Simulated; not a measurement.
# HfSn3Au: one candidate of a structure search, part 2 of 3

Aim: relax a trial structure of HfSn3Au and see where it ends.

DFT PBE, scalar-relativistic, plane waves, PAW. Earlier steps stand in the parts before.

## 3. Coarse relaxation

The input, input.yaml:

```yaml
crystal:
  lattice:
    - [4.65250337, 0.0, 0.0]
    - [0.0, 4.65250337, 0.0]
    - [0.0, 0.0, 4.65250337]
  atoms:
    - { symbol: Hf, position: [0.0, 0.0, 0.0] }
    - { symbol: Sn, position: [0.5, 0.5, 0.0] }
    - { symbol: Sn, position: [0.0, 0.5, 0.5] }
    - { symbol: Sn, position: [0.5, 0.0, 0.5] }
    - { symbol: Au, position: [0.5, 0.5, 0.5] }
basis:
  ecutwfc: 420
kpoints:
  mp_grid: { grid: [4, 4, 4] }
hamiltonian:
  xc: pbe
scf:
  occupations: { method: gaussian, width: 0.1 }
  lower_state_search: "off"
output:
  forces: true
  stress: true
  eigenvalues: true
relax:
  adjacent_minimum: "off"
  f_tol: 0.04
  max_steps: 70
  cell: { stress_tol: 0.4 }
```

Command:

```bash
dft run input.yaml --threads 1 --pin off --max-ram 2048MiB --backend cpu --events-out ev --progress --plain --runs-dir out
```

What it wrote:

```text
Warning: RAYON_NUM_THREADS=1 ignored (pool sized by the plan → 1); use --threads N
Engine: dft, aarch64-unknown-linux-gnu
Pseudopotentials: kind: paw
Pseudopotential: Hf, paw, valence charge 26, recommended cutoff 420 eV (normal), Hf.paw
Pseudopotential: Sn, paw, valence charge 14, recommended cutoff 420 eV (normal), Sn.paw
Pseudopotential: Au, paw, valence charge 19, recommended cutoff 420 eV (normal), Au.paw
Functional definition: PBE
  parameter kappa = 0.804
  parameter beta = 0.06672455060314922
  exchange = pbe_x(kappa = kappa, mu = beta*pi^2/3)
  correlation = pbe_c(beta = beta)
Crystal: 5 atoms, lattice volume = 100.707 Å³
Basis set: ecut = 420 eV, 1935 PW (Γ), exchange–correlation on 64×64×64 points (8 copies of the dense FFT grid, shifted against one another)
Bands: 53, of which v1, the nominal top of the filled ones, is band 44 counted from 1 (43 counted from 0)
Symmetry: 48 space group operations
Space group: Pm-3m (ITA 221), of the structure as read, at distance tolerance 4.7e-5 Å
k-points: 10 of 64
Non-local potential: Hf, projectors of the file, l = 0: 3, l = 1: 2, l = 2: 2, l = 3: 3
Non-local potential: Sn, projectors of the file, l = 0: 2, l = 1: 2, l = 2: 2, l = 3: 2
Non-local potential: Au, projectors of the file, l = 0: 3, l = 1: 2, l = 2: 2, l = 3: 1
PAW form: soft (Blöchl's): semilocal exchange-correlation on the pseudo side does not see the compensation charge
PAW one-centre angular grid: Hf, 590 points (default); XC on 64 Gauss nodes
PAW one-centre angular grid: Sn, 590 points (default); XC on 64 Gauss nodes
PAW one-centre angular grid: Au, 590 points (default); XC on 64 Gauss nodes
Initial density: superposition of atomic densities (neutral atoms: chi_scale 0, normalization atom), corrected by the library's trained network
Initial wavefunctions: pseudopotential atomic-orbital guess
Functional: x = pbe(κ = 0.804, μ = 0.2195149727645171), c = pbe(β = 0.06672455060314922)
SCF iter   1: F=—  HF=-46934.055261 eV  |F-HF|=—  |Δ(HF+E_count)|=         —  Δρ=5.68e-3  dr2=9.36e-2  ethr=1.77e-3  ⟨swp⟩=8.3  Hψ=2178  notcnv=0
preconditioner: auto → Resta (q_TF=auto, 2.663 Å⁻¹)  ε∞=4.1  [insulator: Δε(μ)=0.147 eV  Ē_g=18.457 eV  σ=0.100 eV  W_gap=0.67  n_scr=26 (ndim 8)  ℏωp=32.5 eV  f_vac=0.000  D(μ)=2.94/eV (n_scr^D=18)  ε∞_Penn≈4.1]
SCF iter   2: F=—  HF=-46934.037852 eV  |F-HF|=—  |Δ(HF+E_count)|=   1.74e-2  Δρ=2.92e-3  dr2=2.33e-2  ethr=1.08e-4  ⟨swp⟩=1.3  Hψ=613  notcnv=0  defer=4
SCF iter   3: F=—  HF=-46934.031818 eV  |F-HF|=—  |Δ(HF+E_count)|=   6.03e-3  Δρ=4.93e-4  dr2=2.30e-4  ethr=2.67e-5  ⟨swp⟩=2.0  Hψ=631  notcnv=0  defer=4
SCF iter   4: F=—  HF=-46934.031851 eV  |F-HF|=—  |Δ(HF+E_count)|=   3.32e-5  Δρ=3.52e-4  dr2=1.15e-4  ethr=2.65e-7  ⟨swp⟩=2.9  Hψ=996  notcnv=0  defer=4
SCF iter   5: F=—  HF=-46934.031691 eV  |F-HF|=—  |Δ(HF+E_count)|=   1.60e-4  Δρ=1.03e-4  dr2=1.17e-5  ethr=1.32e-7  ⟨swp⟩=2.5  Hψ=933  notcnv=0  defer=4
SCF iter   6: F=—  HF=-46934.031788 eV  |F-HF|=—  |Δ(HF+E_count)|=   9.71e-5  Δρ=2.53e-5  dr2=9.43e-7  ethr=1.35e-8  ⟨swp⟩=2.0  Hψ=917  notcnv=0  defer=4
SCF iter   7: F=-46934.031788 eV  HF=-46934.031788 eV  |F-HF|=2.79e-8  |Δ(HF+E_count)|=   3.15e-7  Δρ=5.18e-6  dr2=3.24e-8  ethr=1.15e-10  ⟨swp⟩=11.3  Hψ=2682  notcnv=0
SCF 1 converged in 7 iterations: F = -46934.031788 eV  dr2 = 3.24e-8
relax step   1: F+E_penalty+E_count = -46934.03178788 eV  Δ(F+E_penalty+E_count) = +0.000e0 eV  max|allowed force component| = 9.482e-29 eV/Å  Δτ_max = 0.0000 Å  P = +55.307 GPa  Ω = 100.707 Å³  (7 SCF iters, dr2 threshold 1.00e-7 eV, accepted)
Crystal: 5 atoms, lattice volume = 116.165 Å³
Basis set: ecut = 420 eV, 2301 PW (Γ), exchange–correlation on 64×64×64 points (8 copies of the dense FFT grid, shifted against one another)
Initial density: handed on by an earlier stage of this run
Initial wavefunctions: those handed on with the density
iter 1 solved again at ethr=2.99e-3 eV; its pass at ethr=3.10e-3 eV (dr2=2.60e0 eV) is discarded
SCF iter   1: F=—  HF=-46938.201010 eV  |F-HF|=—  |Δ(HF+E_count)|=         —  Δρ=2.36e-2  dr2=2.61e0  ethr=2.99e-3  ⟨swp⟩=1.1  Hψ=3034  notcnv=0
preconditioner: auto → Kerker (q_TF=auto, 2.600 Å⁻¹)  [metal: Δε(μ)=0.020 eV  Ē_g=16.654 eV  σ=0.100 eV  W_gap=0.11  n_scr=32 (ndim 8)  ℏωp=29.0 eV  f_vac=0.000  D(μ)=9.24/eV (n_scr^D=92)]
SCF iter   2: F=—  HF=-46937.819395 eV  |F-HF|=—  |Δ(HF+E_count)|=   3.82e-1  Δρ=1.06e-2  dr2=5.58e-1  ethr=2.99e-3  ⟨swp⟩=2.0  Hψ=631  notcnv=0
SCF iter   3: F=—  HF=-46937.740994 eV  |F-HF|=—  |Δ(HF+E_count)|=   7.84e-2  Δρ=4.03e-3  dr2=2.81e-2  ethr=6.42e-4  ⟨swp⟩=2.0  Hψ=871  notcnv=0  defer=34
SCF iter   4: F=—  HF=-46937.714925 eV  |F-HF|=—  |Δ(HF+E_count)|=   2.61e-2  Δρ=3.28e-3  dr2=1.91e-2  ethr=3.23e-5  ⟨swp⟩=3.0  Hψ=994  notcnv=0  defer=34
SCF iter   5: F=—  HF=-46937.711532 eV  |F-HF|=—  |Δ(HF+E_count)|=   3.39e-3  Δρ=1.54e-3  dr2=1.17e-2  ethr=2.19e-5  ⟨swp⟩=2.0  Hψ=917  notcnv=0  defer=34
SCF iter   6: F=—  HF=-46937.709624 eV  |F-HF|=—  |Δ(HF+E_count)|=   1.91e-3  Δρ=3.74e-4  dr2=3.38e-4  ethr=1.35e-5  ⟨swp⟩=2.0  Hψ=589  notcnv=0  defer=34
SCF iter   7: F=—  HF=-46937.709500 eV  |F-HF|=—  |Δ(HF+E_count)|=   1.24e-4  Δρ=1.20e-4  dr2=2.64e-5  ethr=3.89e-7  ⟨swp⟩=2.0  Hψ=946  notcnv=0  defer=35
SCF iter   8: F=—  HF=-46937.709489 eV  |F-HF|=—  |Δ(HF+E_count)|=   1.11e-5  Δρ=4.75e-5  dr2=5.96e-6  ethr=3.04e-8  ⟨swp⟩=2.0  Hψ=923  notcnv=0  defer=35
SCF iter   9: F=—  HF=-46937.709489 eV  |F-HF|=—  |Δ(HF+E_count)|=   4.65e-7  Δρ=1.70e-5  dr2=7.43e-7  ethr=6.85e-9  ⟨swp⟩=2.0  Hψ=722  notcnv=0  defer=35
SCF iter  10: F=-46937.709489 eV  HF=-46937.709489 eV  |F-HF|=4.36e-8  |Δ(HF+E_count)|=   1.81e-7  Δρ=4.99e-6  dr2=3.89e-8  ethr=5.75e-10  ⟨swp⟩=11.4  Hψ=2420  notcnv=0
SCF 2 converged in 10 iterations: F = -46937.709489 eV  dr2 = 3.89e-8
relax step   2: F+E_penalty+E_count = -46937.70948870 eV  Δ(F+E_penalty+E_count) = -3.678e0 eV  max|allowed force component| = 6.416e-29 eV/Å  Δτ_max = 0.0000 Å  P = +24.731 GPa  Ω = 116.165 Å³  energy of the carried Pulay correction = -1.196e-2 eV  (10 SCF iters, dr2 threshold 5.00e-7 eV, accepted)
Crystal: 5 atoms, lattice volume = 132.559 Å³
Basis set: ecut = 420 eV, 2553 PW (Γ), exchange–correlation on 64×64×64 points (8 copies of the dense FFT grid, shifted against one another)
iter 1 solved again at ethr=2.76e-3 eV; its pass at ethr=3.10e-3 eV (dr2=2.40e0 eV) is discarded
SCF iter   1: F=—  HF=-46939.715917 eV  |F-HF|=—  |Δ(HF+E_count)|=         —  Δρ=2.13e-2  dr2=2.42e0  ethr=2.76e-3  ⟨swp⟩=1.0  Hψ=2946  notcnv=0
preconditioner: auto → Kerker (q_TF=auto, 2.543 Å⁻¹)  [metal: Δε(μ)=0.056 eV  Ē_g=16.037 eV  σ=0.100 eV  W_gap=0.30  n_scr=32 (ndim 8)  ℏωp=27.2 eV  f_vac=0.000  D(μ)=8.17/eV (n_scr^D=80)]
SCF iter   2: F=—  HF=-46939.373240 eV  |F-HF|=—  |Δ(HF+E_count)|=   3.43e-1  Δρ=8.27e-3  dr2=3.81e-1  ethr=2.76e-3  ⟨swp⟩=2.1  Hψ=629  notcnv=0
SCF iter   3: F=—  HF=-46939.325333 eV  |F-HF|=—  |Δ(HF+E_count)|=   4.79e-2  Δρ=3.84e-3  dr2=3.50e-2  ethr=4.38e-4  ⟨swp⟩=2.0  Hψ=843  notcnv=0  defer=3
SCF iter   4: F=—  HF=-46939.303547 eV  |F-HF|=—  |Δ(HF+E_count)|=   2.18e-2  Δρ=2.86e-3  dr2=1.65e-2  ethr=4.03e-5  ⟨swp⟩=2.0  Hψ=931  notcnv=0  defer=3
SCF iter   5: F=—  HF=-46939.300488 eV  |F-HF|=—  |Δ(HF+E_count)|=   3.06e-3  Δρ=1.38e-3  dr2=9.50e-3  ethr=1.89e-5  ⟨swp⟩=2.0  Hψ=929  notcnv=0  defer=3
SCF iter   6: F=—  HF=-46939.298571 eV  |F-HF|=—  |Δ(HF+E_count)|=   1.92e-3  Δρ=3.38e-4  dr2=3.24e-4  ethr=1.09e-5  ⟨swp⟩=2.0  Hψ=922  notcnv=0  defer=3
SCF iter   7: F=—  HF=-46939.298577 eV  |F-HF|=—  |Δ(HF+E_count)|=   6.16e-6  Δρ=1.59e-4  dr2=1.35e-4  ethr=3.73e-7  ⟨swp⟩=2.0  Hψ=950  notcnv=0  defer=15
SCF iter   8: F=—  HF=-46939.298555 eV  |F-HF|=—  |Δ(HF+E_count)|=   2.18e-5  Δρ=5.10e-5  dr2=9.44e-6  ethr=1.55e-7  ⟨swp⟩=2.0  Hψ=736  notcnv=0  defer=19
SCF iter   9: F=-46939.298554 eV  HF=-46939.298554 eV  |F-HF|=2.19e-7  |Δ(HF+E_count)|=   1.01e-6  Δρ=8.85e-6  dr2=1.60e-7  ethr=5.75e-10  ⟨swp⟩=9.5  Hψ=2722  notcnv=0
SCF 3 converged in 9 iterations: F = -46939.298554 eV  dr2 = 1.60e-7
relax step   3: F+E_penalty+E_count = -46939.29855398 eV  Δ(F+E_penalty+E_count) = -1.589e0 eV  max|allowed force component| = 5.727e-29 eV/Å  Δτ_max = 0.0000 Å  P = +8.313 GPa  Ω = 132.559 Å³  energy of the carried Pulay correction = -2.294e-2 eV  (9 SCF iters, dr2 threshold 5.00e-7 eV, accepted)
[... 14 lines left out ...]
relax step   4: F+E_penalty+E_count = -46939.61269343 eV  Δ(F+E_penalty+E_count) = -3.141e-1 eV  max|allowed force component| = 1.084e-28 eV/Å  Δτ_max = 0.0000 Å  P = +2.106 GPa  Ω = 142.738 Å³  energy of the carried Pulay correction = -2.902e-2 eV  (9 SCF iters, dr2 threshold 5.00e-7 eV, accepted)
[... 13 lines left out ...]
relax step   5: F+E_penalty+E_count = -46939.63759159 eV  Δ(F+E_penalty+E_count) = -2.490e-2 eV  max|allowed force component| = 8.509e-29 eV/Å  Δτ_max = 0.0000 Å  P = -0.186 GPa  Ω = 147.463 Å³  energy of the carried Pulay correction = -3.168e-2 eV  (7 SCF iters, dr2 threshold 5.00e-7 eV, accepted)
[... 13 lines left out ...]
relax step   6: F+E_penalty+E_count = -46939.71210449 eV  Δ(F+E_penalty+E_count) = -7.451e-2 eV  max|allowed force component| = 5.249e-29 eV/Å  Δτ_max = 0.0000 Å  P = +0.674 GPa  Ω = 147.463 Å³  stress off target by 6.74e-1 GPa  SCF on the basis re-selected at this cell (its energy is not comparable with the rows above)  (8 SCF iters)
[... 13 lines left out ...]
relax step   7: F+E_penalty+E_count = -46939.71539512 eV  Δ(F+E_penalty+E_count) = -3.291e-3 eV  max|allowed force component| = 2.019e-29 eV/Å  Δτ_max = 0.0000 Å  P = +0.123 GPa  Ω = 148.966 Å³  energy of the carried Pulay correction = -4.245e-4 eV  (7 SCF iters, dr2 threshold 5.00e-7 eV, accepted)
iter 1 solved again at ethr=1.88e-7 eV; its pass at ethr=3.10e-3 eV (dr2=1.63e-4 eV) is discarded
SCF iter   1: F=—  HF=-46939.715747 eV  |F-HF|=—  |Δ(HF+E_count)|=         —  Δρ=6.82e-5  dr2=2.89e-7  ethr=1.88e-7  ⟨swp⟩=3.4  Hψ=3218  notcnv=0
preconditioner: auto → Kerker (q_TF=auto, 2.494 Å⁻¹)  [metal: Δε(μ)=0.065 eV  Ē_g=15.447 eV  σ=0.100 eV  W_gap=0.34  n_scr=32 (ndim 8)  ℏωp=25.6 eV  f_vac=0.000  D(μ)=10.91/eV (n_scr^D=122)]
SCF iter   2: F=—  HF=-46939.715800 eV  |F-HF|=—  |Δ(HF+E_count)|=   5.30e-5  Δρ=3.45e-5  dr2=8.90e-8  ethr=3.32e-10  ⟨swp⟩=2.6  Hψ=985  notcnv=0
SCF iter   3: F=—  HF=-46939.715813 eV  |F-HF|=—  |Δ(HF+E_count)|=   1.32e-5  Δρ=5.16e-6  dr2=1.44e-8  ethr=1.02e-10  ⟨swp⟩=2.2  Hψ=726  notcnv=0
SCF iter   4: F=—  HF=-46939.715813 eV  |F-HF|=—  |Δ(HF+E_count)|=   2.46e-7  Δρ=1.40e-6  dr2=5.53e-9  ethr=1.65e-11  ⟨swp⟩=2.0  Hψ=860  notcnv=0
iter 5 did not close the SCF: its close was put off for the readings that it lacked (scf_convergence_deferred on its scf_iter line)
SCF iter   5: F=-46939.715813 eV  HF=-46939.715813 eV  |F-HF|=2.20e-8  |Δ(HF+E_count)|=   2.03e-8  Δρ=1.51e-6  dr2=1.31e-9  ethr=6.35e-12  ⟨swp⟩=2.0  Hψ=916  notcnv=0
SCF iter   6: F=-46939.715813 eV  HF=-46939.715813 eV  |F-HF|=0.00e0  |Δ(HF+E_count)|=   2.22e-8  Δρ=1.12e-7  dr2=2.29e-11  ethr=1.51e-12  ⟨swp⟩=2.8  Hψ=1805  notcnv=0
SCF 8 converged in 6 iterations: F = -46939.715813 eV  dr2 = 2.29e-11
relax step   8: F+E_penalty+E_count = -46939.71581340 eV  Δ(F+E_penalty+E_count) = -4.183e-4 eV  max|allowed force component| = 1.920e-29 eV/Å  Δτ_max = 0.0000 Å  P = +0.121 GPa  Ω = 148.966 Å³  stress off target by 1.21e-1 GPa  SCF on the basis re-selected at this cell (its energy is not comparable with the rows above)  (6 SCF iters)
basis re-selected at this cell: Δ(F+E_penalty+E_count) = -4.183e-4 eV, ΔP = -0.002 GPa vs the last step (what re-selecting the basis moved, of the pressure what is left beyond the Pulay correction that the steps carried, after the strain that the cell walked since its last selection, with what the two solves' SCF thresholds leave and, on support functions, any second-order correction that the steps lacked; it is no measure of the basis error at this ecutwfc). This SCF's stress stands 1.21e-1 GPa from its target on what of the cell is left free (relax.cell.stress_tol is 4.00e-1 GPa) and its largest allowed force component is 1.92e-29 eV/Å (relax.f_tol is 4.00e-2 eV/Å): within both
SCF converged after 6 iterations
Free energy (F): -46939.715813 eV
Harris-Foulkes:  -46939.715813 eV  (|F-HF|=0.00e0)
Internal energy: -46939.661285 eV  (E = F + TS)
E sigma→0 (E₀):  -46939.688549 eV
Entropy (-TS):   -0.054528 eV (-10.906 meV/atom)
Fermi energy:    10.954572 eV
--- Per-component energies (eV) ---
  E_band       = -898.059278
  E_kinetic    = 1579.467497
  E_local      = -12280.427490  (includes V_loc(G=0)·N_el)
  E_nonlocal   = -1271.292502
  E_hartree    = 5947.072288
  E_xc         = -1671.671520
  E_vxc        = -823.783449  (∫ρ·V_xc dr)
  E_paw        = -29038.352509  (= ΣΔE_a)
  E_vpaw       = 3.830595  (= ΣTr[D̂ρ^β])
  E_aug_tail   = 0.001413  (compensation charges beyond the density's cutoff)
  E_ewald      = -10204.458463
  E_smearing   = -0.054528  (= −TS)
  E_closure    = -0.000000  (closes the sum)
  Σ components = -46939.715813   (vs F -46939.715813, Δ=0.00e0)
--- Forces (eV/Å), atoms counted from 1 ---
  atom   1  Hf    -0.00000000    -0.00000000     0.00000000
  atom   2  Sn     0.00000000     0.00000000     0.00000000
  atom   3  Sn     0.00000000    -0.00000000     0.00000000
  atom   4  Sn    -0.00000000    -0.00000000     0.00000000
  atom   5  Au    -0.00000000    -0.00000000     0.00000000
  max |Σ_I F_I| component: 4.63e-29 eV/Å
--- Stress (GPa, compression-positive) ---
        0.121064       0.000000      -0.000000
        0.000000       0.121064       0.000000
       -0.000000       0.000000       0.121064
  P = ⅓ Tr σ = 0.1211 GPa (1.211 kbar)
--- Band table (eV; the first three rows and the last of 10) ---
  k-point 0: bands = ["-95.8450", "-53.0101", "-47.3058", "-47.3058", "-47.3058", "-21.5323", "-21.5323", "-21.5323", "-10.7281", "-10.6814", "-10.6814", "-10.6449", "-10.6449", "-10.6449", "-10.5740", "-10.5740", "-10.5625", "-10.5625", "-10.5625", "-10.5503", "-10.5503", "-10.5503", "-10.5311", "-2.9909", "-2.9909", "-2.9909", "-2.9865", "-2.9865", "-2.9865", "-2.9797", "0.7630", "3.1970", "3.1970", "5.5366", "5.5366", "5.5366", "7.8222", "7.8222", "7.8222", "8.0083", "8.0083", "9.0542", "11.4392", "11.4392", "11.4392", "11.6581", "11.6581", "12.1981", "12.1981", "12.1981", "12.8743", "12.8743", "12.8743"]
  k-point 1: bands = ["-95.8450", "-53.0101", "-47.3061", "-47.3058", "-47.3058", "-21.5327", "-21.5323", "-21.5323", "-10.7182", "-10.6813", "-10.6708", "-10.6440", "-10.6304", "-10.6304", "-10.5735", "-10.5684", "-10.5645", "-10.5645", "-10.5633", "-10.5613", "-10.5613", "-10.5503", "-10.5363", "-2.9910", "-2.9909", "-2.9909", "-2.9866", "-2.9865", "-2.9865", "-2.9797", "1.0450", "3.1962", "3.2274", "5.4258", "5.4258", "5.5389", "5.5901", "8.0415", "8.0415", "8.1243", "8.7318", "10.3281", "11.0165", "11.0247", "11.0247", "11.1149", "11.4374", "12.1551", "12.2282", "12.2282", "13.3031", "13.3031", "13.4823"]
  k-point 2: bands = ["-95.8450", "-53.0101", "-47.3064", "-47.3058", "-47.3058", "-21.5330", "-21.5323", "-21.5323", "-10.7121", "-10.6812", "-10.6562", "-10.6432", "-10.5993", "-10.5993", "-10.5934", "-10.5934", "-10.5731", "-10.5641", "-10.5621", "-10.5621", "-10.5596", "-10.5503", "-10.5447", "-2.9911", "-2.9908", "-2.9908", "-2.9867", "-2.9864", "-2.9864", "-2.9797", "1.4574", "3.1097", "3.2587", "4.5262", "5.3281", "5.3281", "5.5413", "8.2484", "8.2484", "8.3152", "9.0169", "9.5843", "10.0641", "11.0816", "11.0816", "11.4356", "11.5230", "11.5230", "11.7713", "14.0462", "14.2914", "14.3566", "14.3566"]
  k-point 9: bands = ["-95.8450", "-53.0101", "-47.3065", "-47.3065", "-47.3065", "-21.5328", "-21.5328", "-21.5328", "-10.6619", "-10.6619", "-10.6619", "-10.6010", "-10.6010", "-10.6010", "-10.5975", "-10.5975", "-10.5975", "-10.5826", "-10.5555", "-10.5555", "-10.5408", "-10.5408", "-10.5408", "-2.9910", "-2.9910", "-2.9910", "-2.9864", "-2.9864", "-2.9864", "-2.9798", "3.7263", "3.7263", "3.7263", "4.0540", "4.5672", "4.5672", "5.0170", "5.0170", "5.0170", "8.9067", "8.9067", "8.9067", "9.3834", "11.8884", "11.8884", "12.0115", "12.0115", "12.0115", "14.7971", "14.7971", "14.7971", "16.8441", "16.8441"]
--- Relaxed structure (6 steps of the walk, 6 accepted, 2 SCFs on fresh bases) ---
  F+E_penalty+E_count = -46939.71581340 eV   max|allowed force component| = 1.920e-29 eV/Å   (the final SCF, on the basis selected at the relaxed cell)
  cell:  # Å, volume = 148.9663 Å³
    - [5.301059218709163, 1.6049416203226963e-33, -1.6049416203226967e-33]
    - [5.777789833161707e-34, 5.301059218709163, -3.851859888774472e-34]
    - [-2.1185229388259594e-33, -3.851859888774472e-34, 5.301059218709163]
  atoms:
    - { symbol: Hf, position: [3.44100614009553e-35, 2.7839593849602532e-36, 8.624075540700072e-38] }
    - { symbol: Sn, position: [0.5, 0.5, 3.01842643786473e-37] }
    - { symbol: Sn, position: [-1.1728742732449972e-35, 0.5, 0.5] }
    - { symbol: Sn, position: [0.5, 1.382547109747104e-36, 0.5] }
    - { symbol: Au, position: [0.5, 0.5, 0.5] }
```

Run time: 32 s. Hardware: 1 thread of Arm Neoverse V2, shared host; peak memory 0.44 GiB.

Relaxation path:

```csv
step,E - E(step 1) (eV/cell),largest force component (eV/Å),pressure (GPa),volume (Å³)
1,0.0000,0.0000,55.31,100.71
2,-3.6777,0.0000,24.73,116.17
3,-5.2668,0.0000,8.31,132.56
4,-5.5809,0.0000,2.11,142.74
5,-5.6058,0.0000,-0.19,147.46
6,-5.6803,0.0000,0.67,147.46
7,-5.6836,0.0000,0.12,148.97
8,-5.6840,0.0000,0.12,148.97
```

Step 1 is the start. Steps 6, 8 each repeat the geometry before them on a plane-wave basis chosen anew, so the energy can jump there without any move.

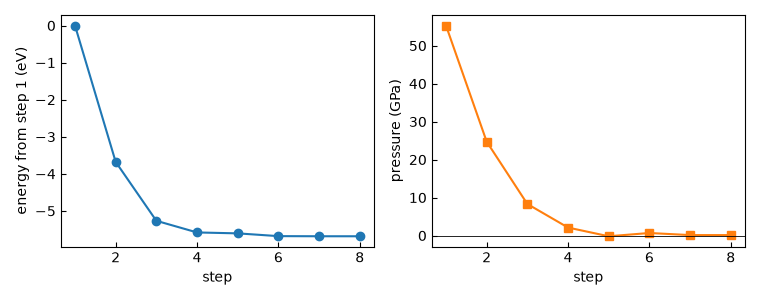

Energy and pressure along the relaxation.

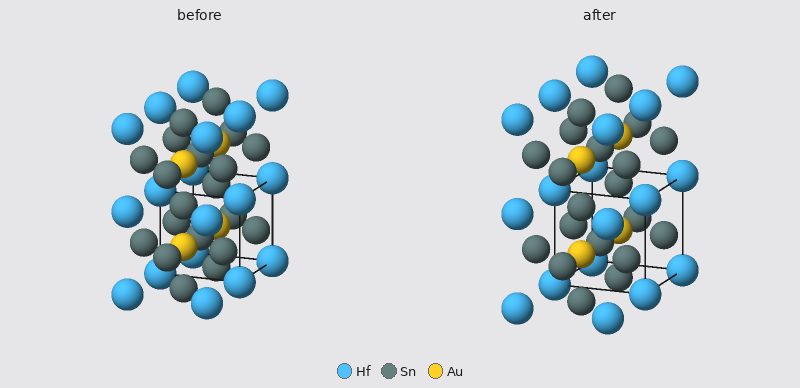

Before and after, at one scale.

|  | before | after | change |
| --- | --- | --- | --- |
| a (Å) | 4.653 | 5.301 | +13.9 % |
| b (Å) | 4.653 | 5.301 | +13.9 % |
| c (Å) | 4.653 | 5.301 | +13.9 % |
| volume (Å³/atom) | 20.14 | 29.79 | +47.9 % |
| shortest distance (Å) | 2.326 | 2.651 | +13.9 % |
| space group (0.01 Å) | Pm-3m | Pm-3m | same |

The run keeps the 48 symmetry operations of the start, so it could not have lowered the symmetry.

(Part 2 of 3 ends here.)
